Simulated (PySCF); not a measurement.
**Run report: ThOF2, frequency calculation**

The run: frequency calculation of ThOF2. Method and program: RKS-based B3LYP, Th Stuttgart RSC 1997 with ECP60, O def2-SVP, F def2-SVP; non-relativistic Hamiltonian with a scalar-relativistic core potential; density fitting (PySCF 2.14.0).

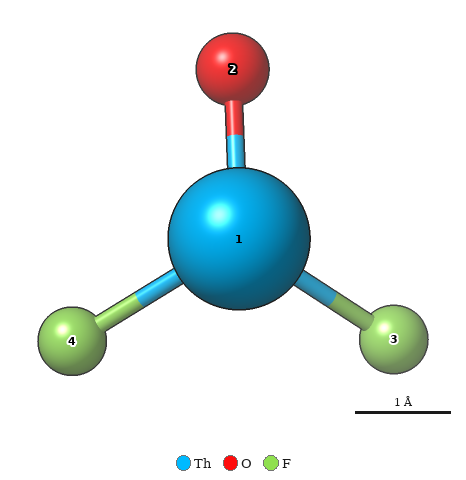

Figure 1. The input geometry (ball-and-stick view, seen on its broad side; atoms are numbered from 1 in the order of the input). Sticks mark near contacts. Bond lengths as drawn: F–Th 2.14 Å and O–Th 1.89 Å.

**Input file**
```python
from pyscf import gto, scf, dft
mol = gto.M(atom='''
Th    -0.152281     0.005961     0.000000
O     -0.013330    -1.875121     0.000000
F      0.833833     0.850117    -1.699914
F      0.833833     0.850117     1.699914''',
    basis={'Th': 'Stuttgart RSC 1997', 'O': 'def2-SVP', 'F': 'def2-SVP'},
    ecp={'Th': 'Stuttgart RSC 1997'},
    charge=0, spin=0)
mf = dft.RKS(mol, xc='B3LYP')
mf.grids.atom_grid = (75, 302)
mf.grids.prune = None
aux = {'Th': 'AutoAux', 'O': 'def2-universal-JKFIT', 'F': 'def2-universal-JKFIT'}  # AutoAux: made from the orbital basis by basis_set_exchange (get_aux=1)
mf = mf.density_fit(auxbasis=aux)
mf.conv_tol = 1e-09
mf.diis_space = 10
mf.max_cycle = 60
mf.verbose = 4
mf.kernel()
```

The script is an equivalent of the set-up of the self-consistent field. The run itself was carried out by a driver, which started from the orbitals of the step before it where there was one and computed the further properties.

Machine: 4 threads of Arm Neoverse V2, 112 GiB of memory available, shared host.

Launched with:
```bash
OMP_NUM_THREADS=4 python axn.py task.json out
```

**The program's output**
```
init E= -682.67131512081
  HOMO = -0.285431926440777  LUMO = -0.10079735022823  gap/eV = 5.02416
cycle= 1 E= -682.671315120768  delta_E= 4.17e-11  |g|= 1.81e-05  |ddm|= 1.93e-05
  HOMO = -0.285432360411483  LUMO = -0.100798274047143  gap/eV = 5.02415
cycle= 2 E= -682.671315120582  delta_E= 1.87e-10  |g|= 3.77e-05  |ddm|= 4.24e-05
  HOMO = -0.285432350032421  LUMO = -0.100797623708885  gap/eV = 5.02417
cycle= 3 E= -682.671315120823  delta_E= -2.41e-10  |g|= 2.75e-06  |ddm|= 3.01e-05
  HOMO = -0.285432136603792  LUMO = -0.10079764917381  gap/eV = 5.02416
cycle= 4 E= -682.671315120824  delta_E= -1.82e-12  |g|= 1.62e-07  |ddm|= 2.12e-06
  HOMO = -0.285432160270949  LUMO = -0.100797643173724  gap/eV = 5.02416
Extra cycle  E= -682.671315120821  delta_E= 3.3e-12  |g|= 2.55e-07  |ddm|= 5.22e-07
converged SCF energy = -682.671315120821
```

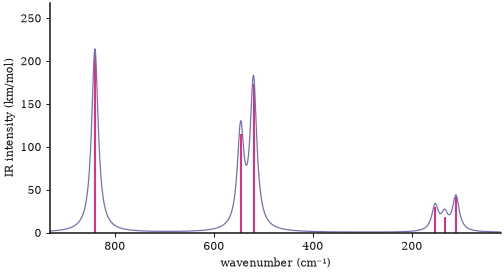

Figure 2. Harmonic infrared spectrum, unscaled: sticks (degenerate modes added up, dark ones marked on the axis) with a Lorentzian envelope of 16 cm⁻¹ full width, scaled to the tallest stick. 6 modes from 111 to 840 cm⁻¹, none imaginary. The strongest line is at 840 cm⁻¹ (214 km/mol). All modes, in cm⁻¹ (km/mol): 111 (41), 134 (18.4), 153 (30), 520 (174), 546 (115), 840 (214).

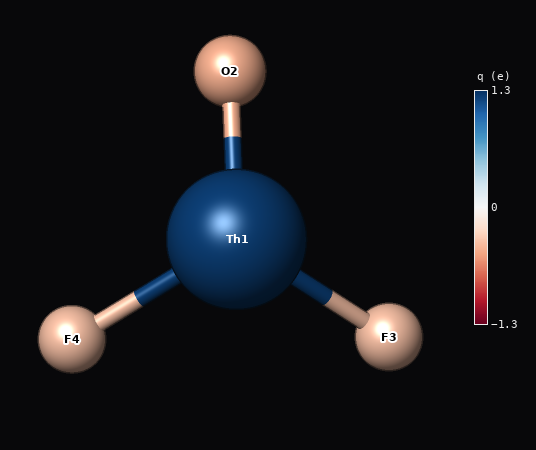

Figure 3. Mulliken charges, as the colour of each atom (ball-and-stick view, seen on its broad side; atoms are numbered from 1 in the order of the input). By element: Th +1.22, O −0.46 and F −0.38 e.

**Summary**

| quantity | value |
| --- | --- |
| outcome | converged |
| total energy | −682.671315 hartree |
| HOMO | −7.77 eV |
| LUMO | −2.74 eV |
| zero-point energy | 0.005246 hartree |
| dipole moment | 5.91 D |
| wavenumbers, lowest and highest | 111 and 840 cm⁻¹ |
| wall time | 85 s (CPU time 4.6 min) |
| peak memory | 1.9 GiB |
